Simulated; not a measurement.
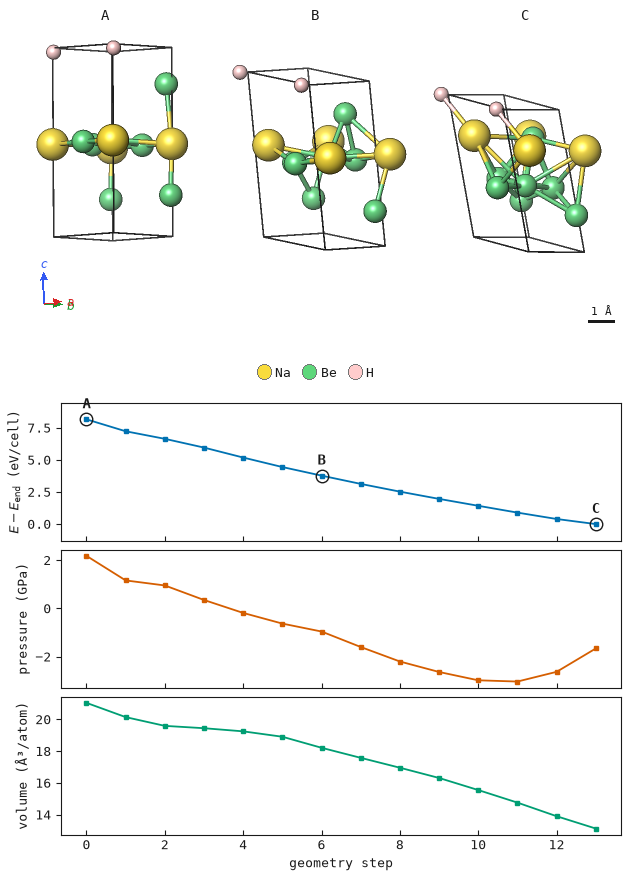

Frames of a relaxation of a crystal of NaBe5H (a generated structure, set up in P1) (coarse preliminary run), marked on the history of the run. Style: ball-and-stick. Shown: the cell of the calculation, from a free direction.

The calculation used DFT PBE, scalar-relativistic, plane waves, PAW.

Input
```yaml
crystal:
  lattice:
    - [4.8054855595, 0.0323748997, 0.0241393382]
    - [-2.3747052941, 4.0492196551, -0.0271400486]
    - [0.0370467745, -0.0267066, 7.5401981532]
  atoms:
    - { symbol: Na, position: [-0.0051277613, -0.0027642094, 0.4900143877] }
    - { symbol: Be, position: [0.4916409293, 0.0091436456, 0.4945525046] }
    - { symbol: Be, position: [1.0990707733, 0.566741808, 0.497848875] }
    - { symbol: Be, position: [0.5035645982, 0.4454606847, 0.5122509074] }
    - { symbol: Be, position: [-0.0067686626, -0.0218784659, 0.2184140652] }
    - { symbol: Be, position: [-0.0822017794, -0.0116297146, 0.8084813679] }
    - { symbol: H, position: [-0.0001780976, 0.0149262516, -0.0215621078] }
basis:
  ecutwfc: 420
kpoints:
  mp_grid: { grid: [6, 6, 4] }
hamiltonian:
  xc: pbe
scf:
  occupations: { method: gaussian, width: 0.2 }
  lower_state_search: "off"
output:
  forces: true
  stress: true
  eigenvalues: true
relax:
  adjacent_minimum: "off"
  f_tol: 0.025
  max_steps: 60
  cell: { stress_tol: 0.25 }
```

Launched with:
```bash
dft run input.yaml --threads 1 --pin off --max-ram 2048MiB --backend cpu --events-out ev --progress --plain --runs-dir out
```

> Describe the path.

The run was cut off at its time limit before the relaxation converged, so the last structure is only a point on the way. After 13 geometry steps the energy has fallen by 8.166 eV per cell of the calculation. Largest force component: 2.4 eV/Å at the start, 1 eV/Å at the end. The pressure goes from 2.18 to −1.66 GPa. The largest move relative to the cell is that of Na1, 1.40 Å along [2 1 2]. Largest moves by element: Na 1.40 Å, Be 1.12 Å, H 0.41 Å. The volume changes by −37.6 %, with a 4.806 → 4.472 Å (−6.9 %), b 4.694 → 4.367 Å (−7.0 %), c 7.540 → 5.847 Å (−22.5 %), α 90.6° → 87.3°, β 89.4° → 110.6°, γ 120.0° → 119.5°. Some distances before and after: Na1–Be6 5.139 → 2.615 Å, Na1–Be6 (another image) 5.083 → 2.589 Å, Be3–Be6 4.144 → 2.234 Å, Na1–H7 3.683 → 2.328 Å. New bonds form: Be5–H7 (1.82 → 1.46 Å), Na1–Be6 (5.08 → 2.59 Å), Na1–Be6 (5.14 → 2.62 Å). Bond angles that change, for instance: Na1–Be6–H7 156.6° → 67.0°, Na1–Be2–Na1 177.2° → 102.9°, Na1–Be4–Na1 165.5° → 105.4°. The space group stays P1 (No. 1). From step 0 to 6: Be6 moves most (0.96 Å), volume −13.4 %, energy −4.388 eV per cell of the calculation. From step 6 to 13: Na1 moves most (0.93 Å), volume −27.9 %, energy −3.778 eV per cell of the calculation.

```csv
step,"E − E(0), meV/atom","largest force component, eV/Å","pressure, GPa","volume, Å³/atom"
0,0.00,2.4006,2.18,21.042
1,-132.80,1.2362,1.16,20.145
2,-217.00,1.0298,0.95,19.594
3,-314.58,0.9085,0.35,19.447
4,-425.49,1.3849,-0.19,19.248
5,-531.28,1.6930,-0.63,18.909
6,-626.88,1.8687,-0.96,18.214
7,-718.94,1.8790,-1.60,17.581
8,-805.25,1.7491,-2.20,16.958
9,-885.92,1.5531,-2.63,16.313
10,-962.81,1.3551,-2.98,15.553
11,-1038.78,1.1910,-3.03,14.762
12,-1109.80,1.0854,-2.63,13.905
13,-1166.53,1.0079,-1.66,13.129
```

The PBE cell relaxation behind this (7 atoms in its input) was stopped at its time limit after 9.3 min of wall time on one thread of Arm Neoverse N1, with a peak memory of 0.53 GiB. The host was shared, so the time is rough. The program was a development build.
